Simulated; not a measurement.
# La on Ta(110): change of the work function, part 2 of 4

How does La on the hollow site change the work function of Ta(110) as the layer fills?

Plane-wave DFT, PBE, built-in PAW.

So far, work function, upper face (eV): step 2 (the clean slab) 4.77.

**3. The covered slab, k-mesh 4×4×1, coverage 0.111 ML**

System of this step: La/Ta(110). The cell holds 37 atoms: 36 Ta and 1 La. Its edges and angles: a = 8.600 Å, b = 8.600 Å, c = 28.475 Å, α = 90.0°, β = 90.0°, γ = 70.5°. Vacuum lies along c.

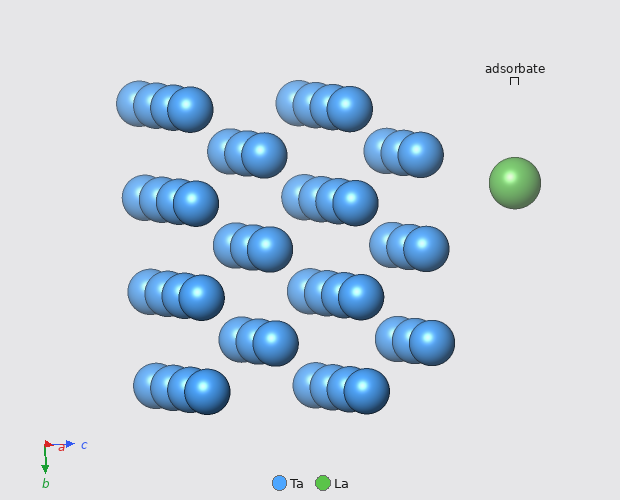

The cell of this step (tantalum blue, lanthanum green). Some periodic images of atoms are drawn too.

The clean slab as it ended is repeated in the plane and the adsorbate is set on one face; the cell's size fixes the coverage, and the k-mesh shrinks with it to keep the sampling density about even. Adsorbate and upper layers relax, since the dipole depends on the height.

input.yaml

```yaml
crystal:
  lattice:
    - [7.0215703371, -4.965, 0.0]
    - [7.0215703371, 4.965, 0.0]
    - [0.0, 0.0, 28.4747478483]
  atoms:
    - { symbol: Ta, position: [0.0, 0.0, 0.3160695241] }
    - { symbol: Ta, position: [0.1666666667, 0.1666666667, 0.3982659832] }
    - { symbol: Ta, position: [0.0, 0.0, 0.4805466647] }
    - { symbol: Ta, position: [0.1666666667, 0.1666666667, 0.5595412875] }
    - { symbol: Ta, position: [0.0, 0.3333333333, 0.3160695241] }
    - { symbol: Ta, position: [0.1666666667, 0.5, 0.3982659832] }
    - { symbol: Ta, position: [0.0, 0.3333333333, 0.4805466647] }
    - { symbol: Ta, position: [0.1666666667, 0.5, 0.5595412875] }
    - { symbol: Ta, position: [0.0, 0.6666666667, 0.3160695241] }
    - { symbol: Ta, position: [0.1666666667, 0.8333333333, 0.3982659832] }
    - { symbol: Ta, position: [0.0, 0.6666666667, 0.4805466647] }
    - { symbol: Ta, position: [0.1666666667, 0.8333333333, 0.5595412875] }
    - { symbol: Ta, position: [0.3333333333, 0.0, 0.3160695241] }
    - { symbol: Ta, position: [0.5, 0.1666666667, 0.3982659832] }
    - { symbol: Ta, position: [0.3333333333, 0.0, 0.4805466647] }
    - { symbol: Ta, position: [0.5, 0.1666666667, 0.5595412875] }
    - { symbol: Ta, position: [0.3333333333, 0.3333333333, 0.3160695241] }
    - { symbol: Ta, position: [0.5, 0.5, 0.3982659832] }
    - { symbol: Ta, position: [0.3333333333, 0.3333333333, 0.4805466647] }
    - { symbol: Ta, position: [0.5, 0.5, 0.5595412875] }
    - { symbol: Ta, position: [0.3333333333, 0.6666666667, 0.3160695241] }
    - { symbol: Ta, position: [0.5, 0.8333333333, 0.3982659832] }
    - { symbol: Ta, position: [0.3333333333, 0.6666666667, 0.4805466647] }
    - { symbol: Ta, position: [0.5, 0.8333333333, 0.5595412875] }
    - { symbol: Ta, position: [0.6666666667, 0.0, 0.3160695241] }
    - { symbol: Ta, position: [0.8333333333, 0.1666666667, 0.3982659832] }
    - { symbol: Ta, position: [0.6666666667, 0.0, 0.4805466647] }
    - { symbol: Ta, position: [0.8333333333, 0.1666666667, 0.5595412875] }
    - { symbol: Ta, position: [0.6666666667, 0.3333333333, 0.3160695241] }
    - { symbol: Ta, position: [0.8333333333, 0.5, 0.3982659832] }
    - { symbol: Ta, position: [0.6666666667, 0.3333333333, 0.4805466647] }
    - { symbol: Ta, position: [0.8333333333, 0.5, 0.5595412875] }
    - { symbol: Ta, position: [0.6666666667, 0.6666666667, 0.3160695241] }
    - { symbol: Ta, position: [0.8333333333, 0.8333333333, 0.3982659832] }
    - { symbol: Ta, position: [0.6666666667, 0.6666666667, 0.4805466647] }
    - { symbol: Ta, position: [0.8333333333, 0.8333333333, 0.5595412875] }
    - { symbol: La, position: [0.28, 0.28, 0.6839304759] }
kpoints:
  mp_grid: { grid: [4, 4, 1] }
hamiltonian:
  xc: pbe
scf:
  occupations: { method: fermi_dirac, width: 0.1 }
  convergence: { dr2_threshold: 1.0e-08 }
efield:
  axis: 3
  dipole_correction: true
  ramp_position: 0.97
  ramp_width: 0.06
relax:
  f_tol: 0.02
  max_steps: 60
  constraints:
    - { sites: [0, 1, 4, 5, 8, 9, 12, 13, 16, 17, 20, 21, 24, 25, 28, 29, 32, 33] }
output:
  write_potential: true
  write_density: true
  volumetric_format: npy
```

Started as:

```console
> dft run input.yaml --threads 4 --pin off --max-ram 16384MiB --backend cpu --events-out ev --progress --plain --runs-dir out
```

Numbers of over 12 decimals in the logs are rounded to 6 here.

The log of the run:

```text
[...]
Crystal: 37 atoms, lattice volume = 1985.379 Å³
Basis set: ecut = 420 eV, 38857 PW (Γ), exchange–correlation on 120×120×384 points (8 copies of the dense FFT grid, shifted against one another)
Bands: 288, of which v1, the nominal top of the filled ones, is band 240 counted from 1 (239 counted from 0)
Symmetry: 2 space group operations
[...]
k-points: 7 of 16 (time reversal used)
[...]
SCF iter   1: F=—  HF=-363790.366843 eV  |F-HF|=—  |Δ(HF+E_count)|=         —  Δρ=5.73e-3  dr2=1.80e1  ethr=1.77e-3  p=0.990 e·Å  D=9.02e-2 V/Å  ΔV_dip=-2.57 eV  dr2_dipole=4.58e0  V_vac-E_F(+/−)=2.48/5.04 eV  ⟨swp⟩=13.7  Hψ=11005  notcnv=0
[...]
SCF iter  13: F=-363790.064268 eV  HF=-363790.064268 eV  |F-HF|=3.49e-10  |Δ(HF+E_count)|=   8.38e-9  Δρ=2.25e-7  dr2=2.42e-9  ethr=2.09e-12  p=0.936 e·Å  D=8.53e-2 V/Å  ΔV_dip=-2.43 eV  dr2_dipole=4.35e-10  V_vac-E_F(+/−)=2.36/4.79 eV  ⟨swp⟩=10.9  Hψ=14448  notcnv=0
SCF 1 converged in 13 iterations: F = -363790.064268 eV  dr2 = 2.42e-9
[...]
relax step   1: F+E_penalty+E_count = -363790.06426836 eV  Δ(F+E_penalty+E_count) = +0.000e0 eV  max|allowed force component| = 2.459e0 eV/Å  Δτ_max = 0.0000 Å  (13 SCF iters, accepted)
[...]
SCF iter  11: F=-363790.638954 eV  HF=-363790.638954 eV  |F-HF|=1.22e-9  |Δ(HF+E_count)|=   3.96e-9  Δρ=3.32e-7  dr2=4.01e-9  ethr=2.09e-12  p=0.950 e·Å  D=8.66e-2 V/Å  ΔV_dip=-2.47 eV  dr2_dipole=8.25e-11  V_vac-E_F(+/−)=2.32/4.79 eV  ⟨swp⟩=10.3  Hψ=13447  notcnv=0
SCF 2 converged in 11 iterations: F = -363790.638954 eV  dr2 = 4.01e-9
[...]
relax step   2: F+E_penalty+E_count = -363790.63895369 eV  Δ(F+E_penalty+E_count) = -5.747e-1 eV  max|allowed force component| = 2.510e0 eV/Å  Δτ_max = 0.1903 Å  (11 SCF iters, accepted)
SCF iter   1: F=—  HF=-363791.212066 eV  |F-HF|=—  |Δ(HF+E_count)|=         —  Δρ=2.49e-3  dr2=1.07e0  ethr=1.35e-3  p=0.950 e·Å  D=8.66e-2 V/Å  ΔV_dip=-2.47 eV  dr2_dipole=2.01e-1  V_vac-E_F(+/−)=2.33/4.79 eV  ⟨swp⟩=4.0  Hψ=3578  notcnv=0
[...]
SCF iter  11: F=-363791.156327 eV  HF=-363791.156327 eV  |F-HF|=3.49e-10  |Δ(HF+E_count)|=   3.92e-8  Δρ=3.35e-7  dr2=5.70e-9  ethr=2.09e-12  p=0.921 e·Å  D=8.40e-2 V/Å  ΔV_dip=-2.39 eV  dr2_dipole=3.06e-10  V_vac-E_F(+/−)=2.39/4.79 eV  ⟨swp⟩=10.3  Hψ=15798  notcnv=0
SCF 3 converged in 11 iterations: F = -363791.156327 eV  dr2 = 5.70e-9
relax step   3: F+E_penalty+E_count = -363791.15632726 eV  Δ(F+E_penalty+E_count) = -5.174e-1 eV  max|allowed force component| = 2.290e0 eV/Å  Δτ_max = 0.1950 Å  (11 SCF iters, accepted)
[... from here on, the SCF cycles and remarks between the steps are left out ...]
relax step   4: F+E_penalty+E_count = -363791.57692407 eV  Δ(F+E_penalty+E_count) = -4.206e-1 eV  max|allowed force component| = 1.749e0 eV/Å  Δτ_max = 0.1955 Å  (10 SCF iters, accepted)
relax step   5: F+E_penalty+E_count = -363791.85273111 eV  Δ(F+E_penalty+E_count) = -2.758e-1 eV  max|allowed force component| = 8.682e-1 eV/Å  Δτ_max = 0.1962 Å  (9 SCF iters, accepted)
relax step   6: F+E_penalty+E_count = -363791.98977784 eV  Δ(F+E_penalty+E_count) = -1.370e-1 eV  max|allowed force component| = 2.012e-1 eV/Å  Δτ_max = 0.1951 Å  (9 SCF iters, accepted)
relax step   7: F+E_penalty+E_count = -363792.01149455 eV  Δ(F+E_penalty+E_count) = -2.172e-2 eV  max|allowed force component| = 1.355e-1 eV/Å  Δτ_max = 0.0890 Å  (9 SCF iters, accepted)
relax step   8: F+E_penalty+E_count = -363792.03441125 eV  Δ(F+E_penalty+E_count) = -2.292e-2 eV  max|allowed force component| = 9.044e-2 eV/Å  Δτ_max = 0.1976 Å  (9 SCF iters, accepted)
relax step   9: F+E_penalty+E_count = -363792.05101069 eV  Δ(F+E_penalty+E_count) = -1.660e-2 eV  max|allowed force component| = 5.750e-2 eV/Å  Δτ_max = 0.2000 Å  (9 SCF iters, accepted)
relax step  10: F+E_penalty+E_count = -363792.05889079 eV  Δ(F+E_penalty+E_count) = -7.880e-3 eV  max|allowed force component| = 1.983e-2 eV/Å  Δτ_max = 0.1913 Å  (9 SCF iters, accepted)
SCF iter   1: F=—  HF=-363792.060432 eV  |F-HF|=—  |Δ(HF+E_count)|=         —  Δρ=5.50e-4  dr2=1.92e-2  ethr=3.44e-5  p=0.702 e·Å  D=6.40e-2 V/Å  ΔV_dip=-1.82 eV  dr2_dipole=4.57e-5  V_vac-E_F(+/−)=2.97/4.80 eV  ⟨swp⟩=3.7  Hψ=3688  notcnv=0
[...]
SCF iter   8: F=-363792.059210 eV  HF=-363792.059210 eV  |F-HF|=5.01e-9  |Δ(HF+E_count)|=   2.39e-8  Δρ=1.80e-7  dr2=1.79e-9  ethr=2.09e-12  p=0.702 e·Å  D=6.40e-2 V/Å  ΔV_dip=-1.82 eV  dr2_dipole=2.64e-10  V_vac-E_F(+/−)=2.97/4.80 eV  ⟨swp⟩=10.4  Hψ=14233  notcnv=0
SCF 11 converged in 8 iterations: F = -363792.059210 eV  dr2 = 1.79e-9
relax step  11: F+E_penalty+E_count = -363792.05920982 eV  Δ(F+E_penalty+E_count) = -3.190e-4 eV  max|allowed force component| = 1.784e-2 eV/Å  Δτ_max = 0.0590 Å  (8 SCF iters, accepted)
NSCF: frozen V_eff on 7 k-points
[...]
SCF converged after 8 iterations
Free energy (F): -363792.059210 eV
[...]
Internal energy: -363790.402435 eV  (E = F + TS)
E sigma→0 (E₀):  -363791.230822 eV
Entropy (-TS):   -1.656775 eV (-44.778 meV/atom)
Fermi energy:    3.925869 eV
Dipole field:    D = 0.063970 V/Å  (p = 0.701874 e·Å, saw-weighted, corrected)
Work function:   Φ+ = 2.9739 eV   Φ− = 4.7955 eV
[...]
--- Forces (eV/Å), atoms counted from 1 ---
  atom   1  Ta    -0.01606683     0.00000000     0.44518042
  atom   2  Ta    -0.05614453     0.00000000    -0.47708742
  atom   3  Ta    -0.01784182     0.00000000     0.00178697
  atom   4  Ta     0.00892476     0.00000000     0.01540676
  atom   5  Ta    -0.00325217    -0.02361165     0.42637290
  atom   6  Ta     0.00292166     0.01237702    -0.46959104
  atom   7  Ta    -0.00648051    -0.00835123     0.00203918
  atom   8  Ta     0.00587702    -0.00492779     0.00391899
  atom   9  Ta    -0.00000965    -0.01470802     0.40867123
  atom  10  Ta     0.01729433     0.04230026    -0.36541732
  atom  11  Ta    -0.00465276    -0.00045283    -0.00830954
  atom  12  Ta     0.00428399     0.00336190    -0.00603084
  atom  13  Ta    -0.00325217     0.02361165     0.42637290
  atom  14  Ta     0.00292166    -0.01237702    -0.46959104
  atom  15  Ta    -0.00648051     0.00835123     0.00203918
  atom  16  Ta     0.00587702     0.00492779     0.00391899
  atom  17  Ta    -0.00056435     0.00000000     0.38551073
  atom  18  Ta     0.05832375     0.00000000    -0.47511485
  atom  19  Ta    -0.01247522     0.00000000    -0.00411087
  atom  20  Ta     0.00258701     0.00000000    -0.00836378
  atom  21  Ta     0.00338223    -0.02296549     0.42684531
  atom  22  Ta    -0.01364937    -0.04397681    -0.36717169
  atom  23  Ta    -0.00302165    -0.00002034     0.00066531
  atom  24  Ta     0.00418039    -0.00253312     0.00300769
  atom  25  Ta    -0.00000965     0.01470802     0.40867123
  atom  26  Ta     0.01729433    -0.04230026    -0.36541732
  atom  27  Ta    -0.00465276     0.00045283    -0.00830954
  atom  28  Ta     0.00428399    -0.00336190    -0.00603084
  atom  29  Ta     0.00338223     0.02296549     0.42684531
  atom  30  Ta    -0.01364937     0.04397681    -0.36717169
  atom  31  Ta    -0.00302165     0.00002034     0.00066531
  atom  32  Ta     0.00418039     0.00253312     0.00300769
  atom  33  Ta     0.01592062     0.00000000     0.44619360
  atom  34  Ta     0.00330662     0.00000000    -0.43230592
  atom  35  Ta     0.00222080     0.00000000    -0.00388577
  atom  36  Ta     0.00389072     0.00000000    -0.00167086
  atom  37  La    -0.00584083     0.00000000    -0.00151967
  max |Σ_I F_I| component: 1.97e-5 eV/Å
--- Band table (eV; the first three rows and the last of 7) ---
  k-point 0: bands = [... 236 lower, 3.7983, 3.8206, 3.8641, 3.8705, 3.8780, 3.8782, 4.0061, 4.2345, ... 44 higher]
  k-point 1: bands = [... 236 lower, 3.7829, 3.8148, 3.8580, 3.9175, 4.0110, 4.0307, 4.1066, 4.1169, ... 44 higher]
  k-point 2: bands = [... 236 lower, 3.7751, 3.8748, 3.9229, 3.9332, 3.9418, 3.9793, 3.9909, 4.0265, ... 44 higher]
  k-point 6: bands = [... 236 lower, 3.7500, 3.8020, 3.9294, 3.9436, 3.9606, 3.9635, 3.9777, 3.9934, ... 44 higher]
--- Relaxed structure (11 steps of the walk, 11 accepted, 0 SCFs on fresh bases) ---
  F+E_penalty+E_count = -363792.05920982 eV   max|allowed force component| = 1.784e-2 eV/Å
  atoms:
    - { symbol: Ta, position: [0.0, 0.0, 0.3160695241] }
    - { symbol: Ta, position: [0.1666666667, 0.1666666667, 0.398266] }
    - { symbol: Ta, position: [0.000171617, 0.000171617, 0.481303] }
    - { symbol: Ta, position: [0.164282, 0.164282, 0.560120] }
    - { symbol: Ta, position: [0.0, 0.3333333333, 0.3160695241] }
    - { symbol: Ta, position: [0.1666666667, 0.5, 0.398266] }
    - { symbol: Ta, position: [-0.000973832, 0.332700, 0.480469] }
    - { symbol: Ta, position: [0.166033, 0.500476, 0.557783] }
    - { symbol: Ta, position: [0.0, 0.6666666667, 0.3160695241] }
    - { symbol: Ta, position: [0.166667, 0.833333, 0.398266] }
    - { symbol: Ta, position: [-0.00134357, 0.668191, 0.480284] }
    - { symbol: Ta, position: [0.169070, 0.829291, 0.561515] }
    - { symbol: Ta, position: [0.3333333333, 0.0, 0.3160695241] }
    - { symbol: Ta, position: [0.5, 0.1666666667, 0.398266] }
    - { symbol: Ta, position: [0.332700, -0.000973832, 0.480469] }
    - { symbol: Ta, position: [0.500476, 0.166033, 0.557783] }
    - { symbol: Ta, position: [0.3333333333, 0.3333333333, 0.3160695241] }
    - { symbol: Ta, position: [0.5, 0.5, 0.398266] }
    - { symbol: Ta, position: [0.333435, 0.333435, 0.479436] }
    - { symbol: Ta, position: [0.502277, 0.502277, 0.560192] }
    - { symbol: Ta, position: [0.333333, 0.6666666667, 0.3160695241] }
    - { symbol: Ta, position: [0.5, 0.833333, 0.398266] }
    - { symbol: Ta, position: [0.334211, 0.667696, 0.480494] }
    - { symbol: Ta, position: [0.497554, 0.837202, 0.561480] }
    - { symbol: Ta, position: [0.6666666667, 0.0, 0.3160695241] }
    - { symbol: Ta, position: [0.833333, 0.166667, 0.398266] }
    - { symbol: Ta, position: [0.668191, -0.00134357, 0.480284] }
    - { symbol: Ta, position: [0.829291, 0.169070, 0.561515] }
    - { symbol: Ta, position: [0.6666666667, 0.333333, 0.3160695241] }
    - { symbol: Ta, position: [0.833333, 0.5, 0.398266] }
    - { symbol: Ta, position: [0.667696, 0.334211, 0.480494] }
    - { symbol: Ta, position: [0.837202, 0.497554, 0.561480] }
    - { symbol: Ta, position: [0.6666666667, 0.6666666667, 0.3160695241] }
    - { symbol: Ta, position: [0.8333333333, 0.8333333333, 0.398266] }
    - { symbol: Ta, position: [0.666697, 0.666697, 0.481321] }
    - { symbol: Ta, position: [0.833318, 0.833318, 0.560686] }
    - { symbol: La, position: [0.334051, 0.334051, 0.646807] }
```

Elapsed: 38 min, on 4 threads of Arm Neoverse V1, shared host; peak memory 10 GiB; 2.5 h of CPU time.

Step by step:

| step | energy less that of the first step (eV) | largest force component (eV/Å) |
| --- | --- | --- |
| 1 | 0.0000 | 2.4592 |
| 2 | -0.5747 | 2.5101 |
| 3 | -1.0921 | 2.2897 |
| 4 | -1.5127 | 1.7490 |
| 5 | -1.7885 | 0.8682 |
| 6 | -1.9255 | 0.2012 |
| 7 | -1.9472 | 0.1355 |
| 8 | -1.9701 | 0.0904 |
| 9 | -1.9867 | 0.0575 |
| 10 | -1.9946 | 0.0198 |
| 11 | -1.9949 | 0.0178 |

Forces are held to the 2 operations that the run works with; a distortion that breaks them can't arise in this run.

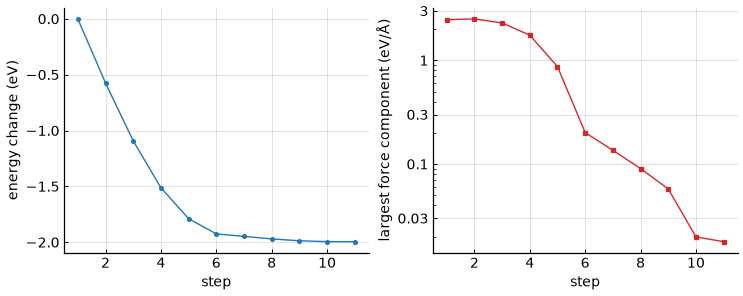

Energy and largest force along the relaxation.

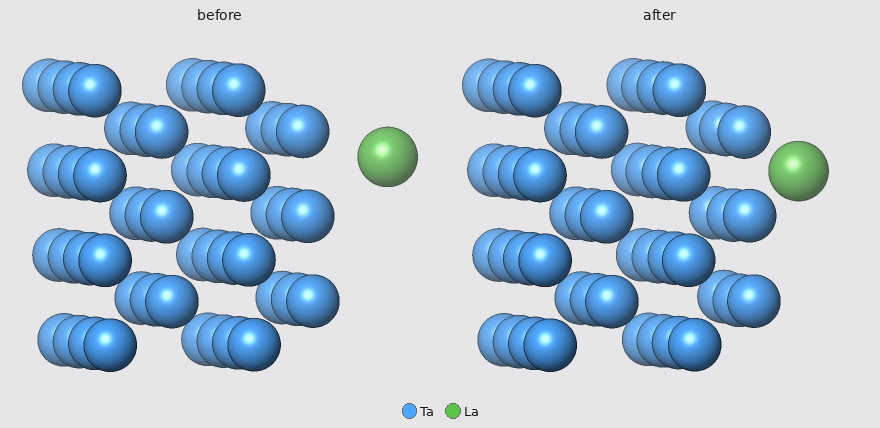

The structure before and after the relaxation, drawn at the same scale.

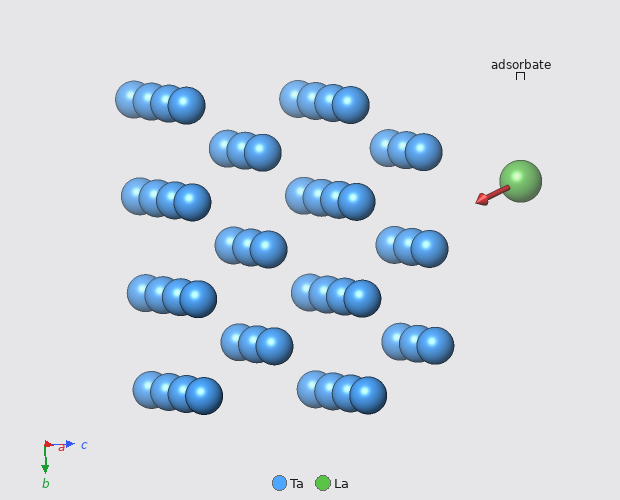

Displacements in the relaxation, scaled; the longest in the cell stands for 1.30 Å. Some periodic images of atoms are drawn too.

The atoms that moved most (Å):

```
atom      dx      dy      dz  length
La37   0.759   0.000  -1.057   1.301
Ta12  -0.012  -0.032   0.056   0.066
Ta28  -0.012   0.032   0.056   0.066
Ta24   0.010   0.031   0.055   0.064
Ta32   0.010  -0.031   0.055   0.064
Ta16  -0.001  -0.006  -0.050   0.050
 Ta8  -0.001   0.006  -0.050   0.050
 Ta4  -0.033   0.000   0.016   0.037
```

The relaxed structure:

```cif
data_structure
_symmetry_space_group_name_H-M 'P 1'
_symmetry_Int_Tables_number 1
_cell_length_a 8.5996
_cell_length_b 8.5996
_cell_length_c 28.4747
_cell_angle_alpha 90.000
_cell_angle_beta 90.000
_cell_angle_gamma 70.529
_cell_volume 1985.38
loop_
_atom_site_label
_atom_site_type_symbol
_atom_site_fract_x
_atom_site_fract_y
_atom_site_fract_z
_atom_site_occupancy
Ta1 Ta 0.00000 0.00000 0.31607 1
Ta2 Ta 0.16667 0.16667 0.39827 1
Ta3 Ta 0.00017 0.00017 0.48130 1
Ta4 Ta 0.16428 0.16428 0.56012 1
Ta5 Ta 0.00000 0.33333 0.31607 1
Ta6 Ta 0.16667 0.50000 0.39827 1
Ta7 Ta 0.99903 0.33270 0.48047 1
Ta8 Ta 0.16603 0.50048 0.55778 1
Ta9 Ta 0.00000 0.66667 0.31607 1
Ta10 Ta 0.16667 0.83333 0.39827 1
Ta11 Ta 0.99866 0.66819 0.48028 1
Ta12 Ta 0.16907 0.82929 0.56152 1
Ta13 Ta 0.33333 0.00000 0.31607 1
Ta14 Ta 0.50000 0.16667 0.39827 1
Ta15 Ta 0.33270 0.99903 0.48047 1
Ta16 Ta 0.50048 0.16603 0.55778 1
Ta17 Ta 0.33333 0.33333 0.31607 1
Ta18 Ta 0.50000 0.50000 0.39827 1
Ta19 Ta 0.33344 0.33344 0.47944 1
Ta20 Ta 0.50228 0.50228 0.56019 1
Ta21 Ta 0.33333 0.66667 0.31607 1
Ta22 Ta 0.50000 0.83333 0.39827 1
Ta23 Ta 0.33421 0.66770 0.48049 1
Ta24 Ta 0.49755 0.83720 0.56148 1
Ta25 Ta 0.66667 0.00000 0.31607 1
Ta26 Ta 0.83333 0.16667 0.39827 1
Ta27 Ta 0.66819 0.99866 0.48028 1
Ta28 Ta 0.82929 0.16907 0.56152 1
Ta29 Ta 0.66667 0.33333 0.31607 1
Ta30 Ta 0.83333 0.50000 0.39827 1
Ta31 Ta 0.66770 0.33421 0.48049 1
Ta32 Ta 0.83720 0.49755 0.56148 1
Ta33 Ta 0.66667 0.66667 0.31607 1
Ta34 Ta 0.83333 0.83333 0.39827 1
Ta35 Ta 0.66670 0.66670 0.48132 1
Ta36 Ta 0.83332 0.83332 0.56069 1
La37 La 0.33405 0.33405 0.64681 1
```

This step gave:

```
energy at zero smearing        : -363791.2308 eV
work function, upper face      : 2.974 eV
work function, lower face      : 4.795 eV
dipole along the normal        : 0.7019 e·Å
step between the vacuum levels : -1.822 eV
```

Running mean over 2.341 Å of the planar mean; the ramp of the sawtooth is left out. Electron's electrostatic potential energy less the Fermi level against z:

```
z (Å)  electron's electrostatic potential energy less the Fermi level (eV)
    4                                                                 4.79
    6                                                                 4.60
    8                                                                -5.21
   10                                                                -10.0
   12                                                                -9.97
   14                                                                -10.2
   16                                                                -10.1
   18                                                                0.818
   20                                                                 2.46
   22                                                                 2.96
   24                                                                 2.97
```

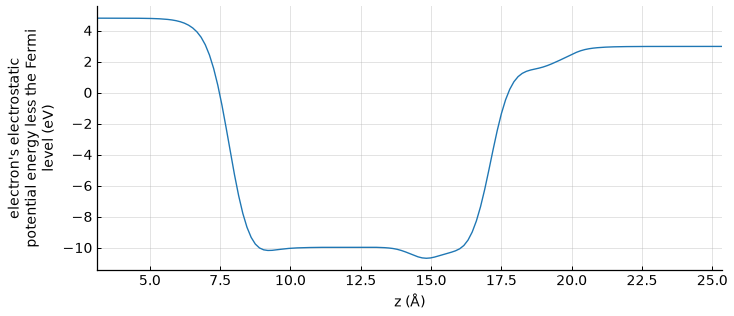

Electron's electrostatic potential energy less the Fermi level against z.

The relaxation took 11 steps and lowered the energy by 2.0 eV; the largest force on the free atoms ends at 0.018 eV/Å.

The covered face has 2.97 eV, -1.79 eV against the clean one; the bare back face has moved by -0.02 eV, a measure of how thin the slab is.

(Continued in part 3 of 4.)

[Logs are printed without paths, hosts, clocks, repeated set-up lines and the standing remarks that a program may print on its own settings, such as how far it seeks lower states.]

[Hosts, paths, dates, database ids (printed as entryN), source tags and the programs' standing remarks are cut or masked in the printed files.]

[Maps of the electrostatic potential energy from the program leave out the sawtooth potential of an applied field or a dipole correction, so their vacuum need not be flat; planar profiles and work functions include it.]
